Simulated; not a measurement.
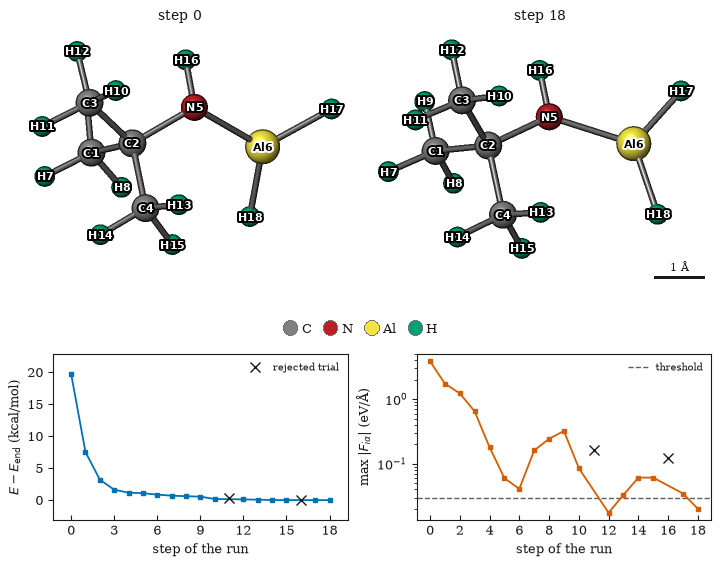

First and last geometry of a relaxation of C4H12AlN (coarse preliminary run), with the history of the run. A ball-and-stick model, seen at a tilt.

The start comes from a force field.

All numbers below come from RKS PBE-D4/def2-SVP.

The input:
```yaml
crystal:
  periodic: [false, false, false]
  atoms:
    - {symbol: C, position_ang: [-0.423800, -1.450600, 0.254000]}
    - {symbol: C, position_ang: [0.323700, -0.136500, -0.119200]}
    - {symbol: C, position_ang: [1.791200, -0.494800, -0.201700]}
    - {symbol: C, position_ang: [-0.030800, 0.398000, -1.509100]}
    - {symbol: N, position_ang: [0.161400, 0.910800, 0.890800]}
    - {symbol: Al, position_ang: [-1.616900, 1.643100, 1.230000]}
    - {symbol: H, position_ang: [-0.229500, -2.218200, -0.478500]}
    - {symbol: H, position_ang: [-1.526800, -1.198600, 0.209800]}
    - {symbol: H, position_ang: [-0.197100, -1.743800, 1.301600]}
    - {symbol: H, position_ang: [2.431100, 0.405100, -0.407900]}
    - {symbol: H, position_ang: [2.001800, -1.267400, -0.944900]}
    - {symbol: H, position_ang: [2.194600, -0.887500, 0.805000]}
    - {symbol: H, position_ang: [0.365000, 1.368800, -1.753600]}
    - {symbol: H, position_ang: [0.118800, -0.339900, -2.280100]}
    - {symbol: H, position_ang: [-1.201100, 0.547700, -1.544400]}
    - {symbol: H, position_ang: [0.498000, 0.587000, 1.849700]}
    - {symbol: H, position_ang: [-1.814500, 2.813900, 2.309400]}
    - {symbol: H, position_ang: [-2.882500, 1.074100, 0.440900]}
basis:
  gaussian: {orbitals: def2-SVP}
hamiltonian: {xc: pbe, dispersion: d4}
relax: {f_tol: 0.03, max_steps: 200}
```

Run as
```bash
dft run in.yaml --threads 4 --pin off --events-out ev --progress --plain --max-ram 11315MiB
```

What do the curves and the structures tell?

Answer. It converged. H18 moves most after the best rigid fit: 1.95 Å. Largest moves by element: H 1.95 Å, N 0.56 Å, Al 0.51 Å, C 0.39 Å. Some distances before and after: N5–Al6 1.953 → 1.797 Å, C4–H15 1.180 → 1.109 Å, C3–H12 1.153 → 1.110 Å, N5–H16 1.067 → 1.028 Å. Among the angles between lasting bonds that change: C2–N5–Al6 119.3° → 135.2°, Al6–N5–H16 104.2° → 114.8°, H7–C1–H9 114.6° → 107.7°. Over 16 accepted moves (18 points after the start) the energy falls by 19.7 kcal/mol. Largest force component: 3.9 eV/Å at the start, 0.02 eV/Å at the end. The line search rejected the trial steps at points 11, 16 of the run, counted from 0. The forces were under the threshold at step 12 (counted from 0), but the run went on from there.

The run behind this (18 atoms in its input) took 44 s on 4 threads of Arm Neoverse V1. The host was shared with other jobs. The program was a development build.
